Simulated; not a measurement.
# Ga2SbP: vibrations against volume, part 2 of 4

The task, for Ga2SbP: relax the cell, relax to small forces and stress and derive Grüneisen parameters.

DFT PBE, scalar-relativistic, plane waves, PAW. The steps go on from the part before. This is a trial structure built by rule; it need not be a known or stable form of this composition.

### Step 3. A loose first relaxation

The input, input.yaml:

```yaml
crystal:
  lattice:
    - [2.0320067806, 1.1731796618, 6.6357249533]
    - [-2.0320067806, 1.1731796618, 6.6357249533]
    - [0.0, -2.3463593235, 6.6357249533]
  atoms:
    - { symbol: Ga, position: [0.0024443, 0.0024443, 0.0024443] }
    - { symbol: Ga, position: [0.49750896, 0.49750896, 0.49750896] }
    - { symbol: Sb, position: [0.87506653, 0.87506653, 0.87506653] }
    - { symbol: P, position: [0.37498022, 0.37498022, 0.37498022] }
basis:
  ecutwfc: 420
kpoints:
  mp_grid: { grid: [6, 6, 6] }
hamiltonian:
  xc: pbe
scf:
  occupations: { method: gaussian, width: 0.1 }
output:
  forces: true
  stress: true
  eigenvalues: true
relax:
  adjacent_minimum: "off"
  f_tol: 0.05
  max_steps: 80
  cell: { stress_tol: 0.5 }
```

Command:

```bash
> dft run input.yaml --threads 2 --pin off --max-ram 6144MiB --backend cpu --events-out ev --progress --plain --runs-dir out
```

Log:

```text
Warning: RAYON_NUM_THREADS=2 ignored (pool sized by the plan → 2); use --threads N
basis.fft_grid_basis auto: the FFT boxes are laid along the combinations [[1, 0, -1], [0, 1, -1], [0, 0, 1]] of the cell's own vectors, 4.064, 4.064 and 7.038 Å long. The dense box has 30×30×48 points. Along the cell's own vectors, as sized, it would have 48×48×48, 2.56 times as many. Of the 6 symmetry operations that the crystal satisfies within crystal.symmetry.tolerance (time reversal apart; of a slab, those that keep its plane) the dense box along the cell's own vectors carries 6, and the one as laid loses 4 of those. basis.fft_grid_basis: typed keeps the cell's own vectors: state it where this run's energies or levels are differenced outside the engine with another run's, or held beside a run that keeps those vectors.
Engine: dft, x86_64-unknown-linux-gnu
Pseudopotentials: kind: paw
Pseudopotential: Ga, paw, valence charge 13, recommended cutoff 420 eV (normal), Ga.paw
Pseudopotential: Sb, paw, valence charge 15, recommended cutoff 420 eV (normal), Sb.paw
Pseudopotential: P, paw, valence charge 5, recommended cutoff 420 eV (normal), P.paw
Functional definition: PBE
  parameter kappa = 0.804
  parameter beta = 0.06672455060314922
  exchange = pbe_x(kappa = kappa, mu = beta*pi^2/3)
  correlation = pbe_c(beta = beta)
Crystal: 4 atoms, lattice volume = 94.914 Å³
Basis set: ecut = 420 eV, 1853 PW (Γ), FFT grids on a1−a3, a2−a3, a3, exchange–correlation on 60×60×96 points (8 copies of the dense FFT grid, shifted against one another)
Bands: 28, of which v1, the nominal top of the filled ones, is band 23 counted from 1 (22 counted from 0)
Symmetry: 6 space group operations
Space group: R3m (ITA 160), of the structure as read, at distance tolerance 4.6e-5 Å
k-points: 32 of 216 (time reversal used)
Non-local potential: Ga, projectors of the file, l = 0: 2, l = 1: 2, l = 2: 3, l = 3: 1
Non-local potential: Sb, projectors of the file, l = 0: 2, l = 1: 2, l = 2: 2, l = 3: 2
Non-local potential: P, projectors of the file, l = 0: 2, l = 1: 2, l = 2: 2
PAW form: soft (Blöchl's): semilocal exchange-correlation on the pseudo side does not see the compensation charge
PAW one-centre angular grid: Ga, 590 points (default); XC on 64 Gauss nodes
PAW one-centre angular grid: Sb, 590 points (default); XC on 64 Gauss nodes
PAW one-centre angular grid: P, 110 points (default); XC on 64 Gauss nodes
Initial density: superposition of atomic densities (neutral atoms: chi_scale 0, normalization atom), corrected by the library's trained network
Initial wavefunctions: pseudopotential atomic-orbital guess
Functional: x = pbe(κ = 0.804, μ = 0.2195149727645171), c = pbe(β = 0.06672455060314922)
SCF iter   1: F=—  HF=-14806.832532 eV  |F-HF|=—  |Δ(HF+E_count)|=         —  Δρ=1.84e-3  dr2=8.04e-3  ethr=1.77e-3  ⟨swp⟩=6.5  Hψ=4107  notcnv=0
preconditioner: auto → Resta (q_TF=auto, 2.418 Å⁻¹)  ε∞=3.7  [insulator: Δε(μ)=0.193 eV  Ē_g=13.955 eV  σ=0.100 eV  W_gap=0.82  n_scr=28 (ndim 8)  ℏωp=22.9 eV  f_vac=0.042  D(μ)=0.06/eV (n_scr^D=0)  ε∞_Penn≈3.7]
SCF iter   2: F=—  HF=-14806.827867 eV  |F-HF|=—  |Δ(HF+E_count)|=   4.67e-3  Δρ=9.32e-4  dr2=1.36e-3  ethr=1.75e-5  ⟨swp⟩=2.0  Hψ=1893  notcnv=0
SCF iter   3: F=—  HF=-14806.827724 eV  |F-HF|=—  |Δ(HF+E_count)|=   1.43e-4  Δρ=4.33e-4  dr2=2.62e-4  ethr=2.95e-6  ⟨swp⟩=2.0  Hψ=1443  notcnv=0
SCF iter   4: F=—  HF=-14806.827734 eV  |F-HF|=—  |Δ(HF+E_count)|=   1.01e-5  Δρ=2.02e-4  dr2=5.74e-5  ethr=5.69e-7  ⟨swp⟩=2.0  Hψ=1440  notcnv=0
SCF iter   5: F=—  HF=-14806.827779 eV  |F-HF|=—  |Δ(HF+E_count)|=   4.44e-5  Δρ=7.39e-5  dr2=8.48e-6  ethr=1.25e-7  ⟨swp⟩=2.0  Hψ=1113  notcnv=0
SCF iter   6: F=—  HF=-14806.827790 eV  |F-HF|=—  |Δ(HF+E_count)|=   1.10e-5  Δρ=2.27e-5  dr2=6.74e-7  ethr=1.84e-8  ⟨swp⟩=2.1  Hψ=1174  notcnv=0
SCF iter   7: F=—  HF=-14806.827791 eV  |F-HF|=—  |Δ(HF+E_count)|=   1.15e-6  Δρ=9.38e-6  dr2=6.38e-8  ethr=2.17e-10  ⟨swp⟩=9.1  Hψ=4967  notcnv=0
SCF iter   8: F=-14806.827791 eV  HF=-14806.827791 eV  |F-HF|=5.76e-9  |Δ(HF+E_count)|=   1.67e-8  Δρ=3.94e-6  dr2=1.27e-8  ethr=1.39e-10  ⟨swp⟩=4.9  Hψ=3065  notcnv=0
SCF 1 converged in 8 iterations: F = -14806.827791 eV  dr2 = 1.27e-8
relax step   1: F+E_penalty+E_count = -14806.82779099 eV  Δ(F+E_penalty+E_count) = +0.000e0 eV  max|allowed force component| = 1.337e0 eV/Å  Δτ_max = 0.0000 Å  P = +4.846 GPa  Ω = 94.914 Å³  (8 SCF iters, dr2 threshold 1.00e-7 eV, accepted)
Crystal: 4 atoms, lattice volume = 102.321 Å³
Basis set: ecut = 420 eV, 1973 PW (Γ), FFT grids on a1−a3, a2−a3, a3, exchange–correlation on 60×60×96 points (8 copies of the dense FFT grid, shifted against one another)
Initial density: handed on by an earlier stage of this run
Initial wavefunctions: those handed on with the density
iter 1 solved again at ethr=1.84e-4 eV; its pass at ethr=3.10e-3 eV (dr2=8.44e-2 eV) is discarded
SCF iter   1: F=—  HF=-14807.038231 eV  |F-HF|=—  |Δ(HF+E_count)|=         —  Δρ=1.15e-2  dr2=8.58e-2  ethr=1.84e-4  ⟨swp⟩=1.9  Hψ=5200  notcnv=0
preconditioner: auto → Resta (q_TF=auto, 2.388 Å⁻¹)  ε∞=3.6  [insulator: Δε(μ)=0.101 eV  Ē_g=13.684 eV  σ=0.100 eV  W_gap=0.52  n_scr=28 (ndim 8)  ℏωp=22.0 eV  f_vac=0.066  D(μ)=0.37/eV (n_scr^D=0)  ε∞_Penn≈3.6]
SCF iter   2: F=—  HF=-14807.026470 eV  |F-HF|=—  |Δ(HF+E_count)|=   1.18e-2  Δρ=5.66e-3  dr2=1.68e-2  ethr=1.84e-4  ⟨swp⟩=2.8  Hψ=1496  notcnv=0
SCF iter   3: F=—  HF=-14807.027843 eV  |F-HF|=—  |Δ(HF+E_count)|=   1.37e-3  Δρ=1.61e-3  dr2=2.42e-3  ethr=3.66e-5  ⟨swp⟩=2.0  Hψ=1493  notcnv=0
SCF iter   4: F=—  HF=-14807.027671 eV  |F-HF|=—  |Δ(HF+E_count)|=   1.71e-4  Δρ=6.23e-4  dr2=5.31e-4  ethr=5.27e-6  ⟨swp⟩=2.0  Hψ=1472  notcnv=0
SCF iter   5: F=—  HF=-14807.027800 eV  |F-HF|=—  |Δ(HF+E_count)|=   1.29e-4  Δρ=2.19e-4  dr2=5.82e-5  ethr=1.16e-6  ⟨swp⟩=2.0  Hψ=1312  notcnv=0
SCF iter   6: F=—  HF=-14807.027868 eV  |F-HF|=—  |Δ(HF+E_count)|=   6.77e-5  Δρ=5.36e-5  dr2=4.06e-6  ethr=1.27e-7  ⟨swp⟩=2.0  Hψ=1473  notcnv=0
SCF iter   7: F=—  HF=-14807.027875 eV  |F-HF|=—  |Δ(HF+E_count)|=   7.75e-6  Δρ=3.62e-5  dr2=1.10e-6  ethr=8.82e-9  ⟨swp⟩=2.7  Hψ=1614  notcnv=0
SCF iter   8: F=-14807.027875 eV  HF=-14807.027875 eV  |F-HF|=3.84e-8  |Δ(HF+E_count)|=   6.05e-7  Δρ=8.22e-6  dr2=6.46e-8  ethr=8.70e-10  ⟨swp⟩=8.2  Hψ=4734  notcnv=0
SCF 2 converged in 8 iterations: F = -14807.027875 eV  dr2 = 6.46e-8
relax step   2: F+E_penalty+E_count = -14807.02787482 eV  Δ(F+E_penalty+E_count) = -2.001e-1 eV  max|allowed force component| = 3.153e-1 eV/Å  Δτ_max = 0.1415 Å  P = -0.670 GPa  Ω = 102.321 Å³  energy of the carried Pulay correction = -1.669e-3 eV  (8 SCF iters, dr2 threshold 4.00e-7 eV, accepted)
Crystal: 4 atoms, lattice volume = 101.590 Å³
Basis set: ecut = 420 eV, 1943 PW (Γ), FFT grids on a1−a3, a2−a3, a3, exchange–correlation on 60×60×96 points (8 copies of the dense FFT grid, shifted against one another)
iter 1 solved again at ethr=6.84e-6 eV; its pass at ethr=3.10e-3 eV (dr2=3.15e-3 eV) is discarded
SCF iter   1: F=—  HF=-14807.040498 eV  |F-HF|=—  |Δ(HF+E_count)|=         —  Δρ=2.34e-3  dr2=3.16e-3  ethr=6.84e-6  ⟨swp⟩=2.1  Hψ=4866  notcnv=0
preconditioner: auto → Kerker (q_TF=auto, 2.391 Å⁻¹)  [metal: Δε(μ)=0.049 eV  Ē_g=13.660 eV  σ=0.100 eV  W_gap=0.27  n_scr=28 (ndim 8)  ℏωp=22.1 eV  f_vac=0.045  D(μ)=0.42/eV (n_scr^D=0)]
SCF iter   2: F=—  HF=-14807.040173 eV  |F-HF|=—  |Δ(HF+E_count)|=   3.26e-4  Δρ=1.28e-3  dr2=1.46e-3  ethr=6.84e-6  ⟨swp⟩=1.0  Hψ=896  notcnv=0
SCF iter   3: F=—  HF=-14807.040000 eV  |F-HF|=—  |Δ(HF+E_count)|=   1.73e-4  Δρ=2.71e-4  dr2=2.29e-4  ethr=3.17e-6  ⟨swp⟩=2.0  Hψ=1454  notcnv=0
SCF iter   4: F=—  HF=-14807.039980 eV  |F-HF|=—  |Δ(HF+E_count)|=   1.95e-5  Δρ=1.95e-4  dr2=6.85e-5  ethr=4.97e-7  ⟨swp⟩=2.0  Hψ=1471  notcnv=0
SCF iter   5: F=—  HF=-14807.039945 eV  |F-HF|=—  |Δ(HF+E_count)|=   3.49e-5  Δρ=8.20e-5  dr2=1.47e-5  ethr=1.49e-7  ⟨swp⟩=2.0  Hψ=1459  notcnv=0
SCF iter   6: F=—  HF=-14807.039947 eV  |F-HF|=—  |Δ(HF+E_count)|=   1.69e-6  Δρ=4.05e-5  dr2=2.02e-6  ethr=3.20e-8  ⟨swp⟩=2.2  Hψ=1198  notcnv=0
SCF iter   7: F=-14807.039948 eV  HF=-14807.039947 eV  |F-HF|=1.23e-7  |Δ(HF+E_count)|=   5.41e-7  Δρ=1.30e-5  dr2=3.24e-7  ethr=8.70e-10  ⟨swp⟩=5.7  Hψ=4608  notcnv=0
SCF 3 converged in 7 iterations: F = -14807.039948 eV  dr2 = 3.24e-7
relax step   3: F+E_penalty+E_count = -14807.03994760 eV  Δ(F+E_penalty+E_count) = -1.207e-2 eV  max|allowed force component| = 8.143e-2 eV/Å  Δτ_max = 0.0321 Å  P = -0.178 GPa  Ω = 101.590 Å³  energy of the carried Pulay correction = -1.510e-3 eV  (7 SCF iters, dr2 threshold 4.00e-7 eV, accepted)
Crystal: 4 atoms, lattice volume = 101.273 Å³
iter 1 solved again at ethr=4.09e-7 eV; its pass at ethr=3.10e-3 eV (dr2=1.88e-4 eV) is discarded
SCF iter   1: F=—  HF=-14807.040615 eV  |F-HF|=—  |Δ(HF+E_count)|=         —  Δρ=6.55e-4  dr2=1.82e-4  ethr=4.09e-7  ⟨swp⟩=3.0  Hψ=4808  notcnv=0
preconditioner: auto → Kerker (q_TF=auto, 2.392 Å⁻¹)  [metal: Δε(μ)=0.018 eV  Ē_g=13.670 eV  σ=0.100 eV  W_gap=0.10  n_scr=28 (ndim 8)  ℏωp=22.1 eV  f_vac=0.045  D(μ)=0.45/eV (n_scr^D=0)]
SCF iter   2: F=—  HF=-14807.040586 eV  |F-HF|=—  |Δ(HF+E_count)|=   2.88e-5  Δρ=3.55e-4  dr2=6.69e-5  ethr=3.96e-7  ⟨swp⟩=1.0  Hψ=896  notcnv=0
SCF iter   3: F=—  HF=-14807.040586 eV  |F-HF|=—  |Δ(HF+E_count)|=   1.36e-8  Δρ=6.37e-5  dr2=5.22e-6  ethr=1.45e-7  ⟨swp⟩=2.1  Hψ=1460  notcnv=0
SCF iter   4: F=—  HF=-14807.040588 eV  |F-HF|=—  |Δ(HF+E_count)|=   1.34e-6  Δρ=3.86e-5  dr2=1.54e-6  ethr=1.14e-8  ⟨swp⟩=2.0  Hψ=1475  notcnv=0
SCF iter   5: F=-14807.040587 eV  HF=-14807.040587 eV  |F-HF|=9.46e-8  |Δ(HF+E_count)|=   6.82e-7  Δρ=1.70e-5  dr2=3.44e-7  ethr=8.70e-10  ⟨swp⟩=4.8  Hψ=4495  notcnv=0
SCF 4 converged in 5 iterations: F = -14807.040587 eV  dr2 = 3.44e-7
relax step   4: F+E_penalty+E_count = -14807.04058708 eV  Δ(F+E_penalty+E_count) = -6.395e-4 eV  max|allowed force component| = 4.886e-2 eV/Å  Δτ_max = 0.0098 Å  P = -0.018 GPa  Ω = 101.273 Å³  energy of the carried Pulay correction = -1.441e-3 eV  (5 SCF iters, dr2 threshold 4.00e-7 eV, accepted)
Basis set: ecut = 420 eV, 1943 PW (Γ), FFT grids on a1−a3, a2−a3, a3, exchange–correlation on 60×60×100 points (8 copies of the dense FFT grid, shifted against one another)
Initial wavefunctions: pseudopotential atomic-orbital guess (no wavefunctions were taken with the density)
iter 1 solved again at ethr=4.61e-7 eV; its pass at ethr=3.10e-3 eV (dr2=2.12e-4 eV) is discarded
SCF iter   1: F=—  HF=-14807.033814 eV  |F-HF|=—  |Δ(HF+E_count)|=         —  Δρ=5.92e-4  dr2=1.17e-5  ethr=4.61e-7  ⟨swp⟩=3.2  Hψ=6621  notcnv=0
preconditioner: auto → Kerker (q_TF=auto, 2.392 Å⁻¹)  [metal: Δε(μ)=0.018 eV  Ē_g=13.672 eV  σ=0.100 eV  W_gap=0.10  n_scr=28 (ndim 8)  ℏωp=22.1 eV  f_vac=0.045  D(μ)=0.45/eV (n_scr^D=0)]
SCF iter   2: F=—  HF=-14807.039931 eV  |F-HF|=—  |Δ(HF+E_count)|=   6.12e-3  Δρ=3.03e-4  dr2=3.40e-6  ethr=2.54e-8  ⟨swp⟩=2.1  Hψ=1481  notcnv=0
SCF iter   3: F=—  HF=-14807.041935 eV  |F-HF|=—  |Δ(HF+E_count)|=   2.00e-3  Δρ=6.30e-5  dr2=1.74e-7  ethr=7.39e-9  ⟨swp⟩=2.1  Hψ=1475  notcnv=0
SCF iter   4: F=—  HF=-14807.042026 eV  |F-HF|=—  |Δ(HF+E_count)|=   9.10e-5  Δρ=6.50e-6  dr2=6.66e-8  ethr=3.78e-10  ⟨swp⟩=2.0  Hψ=1477  notcnv=0
SCF iter   5: F=—  HF=-14807.042026 eV  |F-HF|=—  |Δ(HF+E_count)|=   1.16e-8  Δρ=2.58e-6  dr2=2.56e-8  ethr=1.45e-10  ⟨swp⟩=2.1  Hψ=1285  notcnv=0
SCF iter   6: F=—  HF=-14807.042026 eV  |F-HF|=—  |Δ(HF+E_count)|=   3.37e-9  Δρ=1.35e-6  dr2=5.46e-9  ethr=5.57e-11  ⟨swp⟩=2.9  Hψ=1493  notcnv=0
SCF iter   7: F=-14807.042026 eV  HF=-14807.042026 eV  |F-HF|=1.11e-9  |Δ(HF+E_count)|=   1.61e-8  Δρ=7.61e-7  dr2=1.00e-9  ethr=8.70e-12  ⟨swp⟩=6.5  Hψ=3881  notcnv=0
SCF 5 converged in 7 iterations: F = -14807.042026 eV  dr2 = 1.00e-9
relax step   5: F+E_penalty+E_count = -14807.04202638 eV  Δ(F+E_penalty+E_count) = -1.439e-3 eV  max|allowed force component| = 4.899e-2 eV/Å  Δτ_max = 0.0000 Å  P = -0.018 GPa  Ω = 101.273 Å³  stress off target by 2.07e-2 GPa  SCF on the basis re-selected at this cell (its energy is not comparable with the rows above)  (7 SCF iters)
basis re-selected at this cell: Δ(F+E_penalty+E_count) = -1.439e-3 eV, ΔP = +0.000 GPa vs the last step (what re-selecting the basis moved, of the pressure what is left beyond the Pulay correction that the steps carried, after the strain that the cell walked since its last selection, with what the two solves' SCF thresholds leave and, on support functions, any second-order correction that the steps lacked; it is no measure of the basis error at this ecutwfc). The dense FFT grid was sized anew with the basis: this SCF ran on 30×30×50 points, the steps before it on 30×30×48, so part of this shift can come from that change (see relax.cell in the input reference). This SCF's stress stands 2.07e-2 GPa from its target on what of the cell is left free (relax.cell.stress_tol is 5.00e-1 GPa) and its largest allowed force component is 4.90e-2 eV/Å (relax.f_tol is 5.00e-2 eV/Å): within both
SCF converged after 7 iterations
Free energy (F): -14807.042026 eV
Harris-Foulkes:  -14807.042026 eV  (|F-HF|=1.11e-9)
Internal energy: -14807.039790 eV  (E = F + TS)
E sigma→0 (E₀):  -14807.040908 eV
Entropy (-TS):   -0.002236 eV (-0.559 meV/atom)
Fermi energy:    7.363553 eV
--- Per-component energies (eV) ---
  E_band       = -334.365306
  E_kinetic    = 506.741998
  E_local      = -6292.840236  (includes V_loc(G=0)·N_el)
  E_nonlocal   = 1245.933785
  E_hartree    = 2901.864491
  E_xc         = -336.756658
  E_vxc        = -271.213516  (∫ρ·V_xc dr)
  E_paw        = -9123.547717  (= ΣΔE_a)
  E_vpaw       = -1326.716680  (= ΣTr[D̂ρ^β])
  E_aug_tail   = -0.000218  (compensation charges beyond the density's cutoff)
  E_ewald      = -3708.435235
  E_smearing   = -0.002236  (= −TS)
  E_closure    = 0.000000  (closes the sum)
  Σ components = -14807.042026   (vs F -14807.042026, Δ=0.00e0)
--- Forces (eV/Å), atoms counted from 1 ---
  atom   1  Ga    -0.00000000     0.00000000     0.03108257
  atom   2  Ga    -0.00000000     0.00000000     0.02114824
  atom   3  Sb     0.00000000    -0.00000000    -0.04898986
  atom   4  P      0.00000000    -0.00000000    -0.00324447
  max |Σ_I F_I| component: 3.51e-6 eV/Å
--- Stress (GPa, compression-positive) ---
       -0.020740       0.000000       0.000000
        0.000000      -0.020740       0.000000
        0.000000       0.000000      -0.013200
  P = ⅓ Tr σ = -0.0182 GPa (-0.182 kbar)
--- Band table (eV; the first three rows and the last of 32) ---
  k-point 0: bands = ["-21.2978", "-21.2943", "-21.2943", "-21.2721", "-21.2721", "-7.9779", "-7.9413", "-7.9413", "-7.8985", "-7.8985", "-7.6206", "-7.5811", "-7.5811", "-7.5279", "-7.5279", "-4.7722", "-2.9275", "0.6626", "5.5114", "5.5114", "6.6953", "6.8918", "7.4653", "7.4653", "8.5588", "10.2212", "10.2212", "10.4427"]
  k-point 1: bands = ["-21.2969", "-21.2946", "-21.2936", "-21.2723", "-21.2709", "-7.9779", "-7.9449", "-7.9368", "-7.9004", "-7.8972", "-7.6180", "-7.5873", "-7.5766", "-7.5309", "-7.5283", "-4.5154", "-2.7216", "0.7771", "3.9465", "5.2104", "5.2180", "6.3204", "6.8185", "8.2920", "9.4918", "10.1393", "10.8721", "11.0687"]
  k-point 2: bands = ["-21.2971", "-21.2936", "-21.2924", "-21.2725", "-21.2682", "-7.9847", "-7.9454", "-7.9293", "-7.9038", "-7.8931", "-7.6206", "-7.5921", "-7.5682", "-7.5365", "-7.5284", "-3.8311", "-2.2701", "0.7331", "2.4776", "3.4077", "4.7391", "5.1763", "5.9896", "8.6041", "9.5139", "10.4839", "11.8482", "12.4058"]
  k-point 31: bands = ["-21.2978", "-21.2943", "-21.2943", "-21.2721", "-21.2721", "-7.9777", "-7.9410", "-7.9410", "-7.8983", "-7.8983", "-7.6213", "-7.5816", "-7.5816", "-7.5280", "-7.5280", "-4.4090", "-3.6938", "2.9002", "3.1648", "5.6015", "5.6015", "7.1408", "7.1408", "7.3915", "9.2542", "10.8527", "10.8527", "11.3980"]
--- Relaxed structure (4 steps of the walk, 4 accepted, 1 SCFs on fresh bases) ---
  F+E_penalty+E_count = -14807.04202638 eV   max|allowed force component| = 4.899e-2 eV/Å   (the final SCF, on the basis selected at the relaxed cell)
  cell:  # Å, volume = 101.2734 Å³
    - [2.074339614785563, 1.1976205350042137, 6.794307132832371]
    - [-2.074339614785563, 1.1976205350042137, 6.794307132832371]
    - [2.8336750538328054e-33, -2.3952410699572337, 6.7943071328413955]
  atoms:
    - { symbol: Ga, position: [0.0074497248892860315, 0.0074497248892860315, 0.007449724889286031] }
    - { symbol: Ga, position: [0.49174390912722005, 0.49174390912722005, 0.49174390912721994] }
    - { symbol: Sb, position: [0.8757919721052586, 0.8757919721052586, 0.8757919721052585] }
    - { symbol: P, position: [0.3750144038782354, 0.3750144038782354, 0.3750144038782353] }
```

Run time: 28 s. Hardware: 2 threads of Intel Xeon Platinum 8175M at 2.50GHz (Skylake/Cascade Lake), shared host; peak memory 0.46 GiB.

The steps of the relaxation:

| step | E - E(step 1) (eV/cell) | largest force component (eV/Å) | pressure (GPa) | volume (Å³) |
| --- | --- | --- | --- | --- |
| 1 | 0.0000 | 1.3375 | 4.85 | 94.91 |
| 2 | -0.2001 | 0.3153 | -0.67 | 102.32 |
| 3 | -0.2122 | 0.0814 | -0.18 | 101.59 |
| 4 | -0.2128 | 0.0489 | -0.02 | 101.27 |
| 5 | -0.2142 | 0.0490 | -0.02 | 101.27 |

Step 1 is the start. Step 5 repeats the geometry before it on a plane-wave basis chosen anew for that cell, so its energy need not be comparable with the rows above.

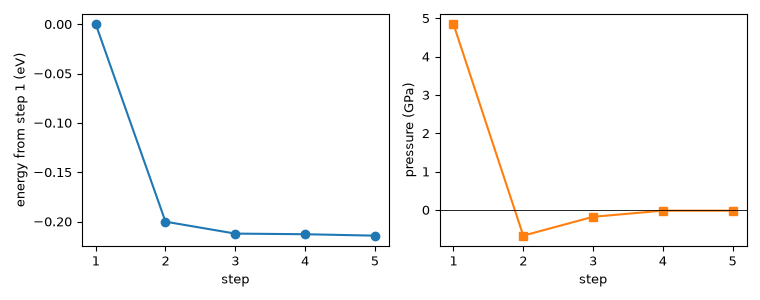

Energy and pressure along the relaxation.

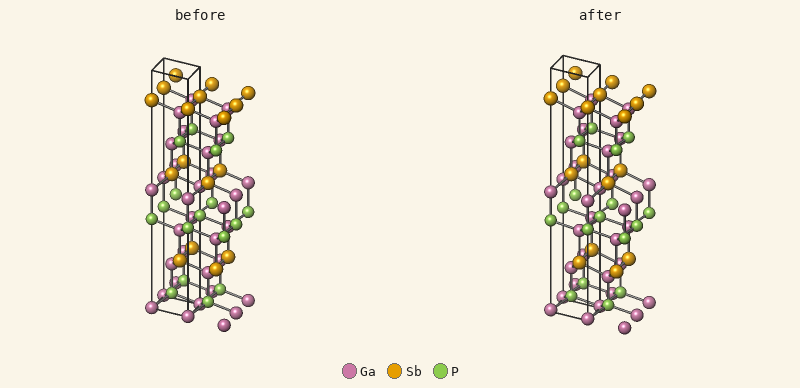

Before and after, at one scale.

Lengths and angles in the start's conventional setting:

|  | before | after | change |
| --- | --- | --- | --- |
| a (Å) | 4.064 | 4.149 | +2.1 % |
| b (Å) | 4.064 | 4.149 | +2.1 % |
| c (Å) | 19.907 | 20.383 | +2.4 % |
| volume (Å³/atom) | 23.73 | 25.32 | +6.7 % |
| shortest distance (Å) | 2.439 | 2.379 | -2.5 % |
| space group (0.01 Å) | R3m | R3m | same |

The run keeps the 6 symmetry operations of the start, so it could not have lowered the symmetry.

(Continued in part 3 of 4.)
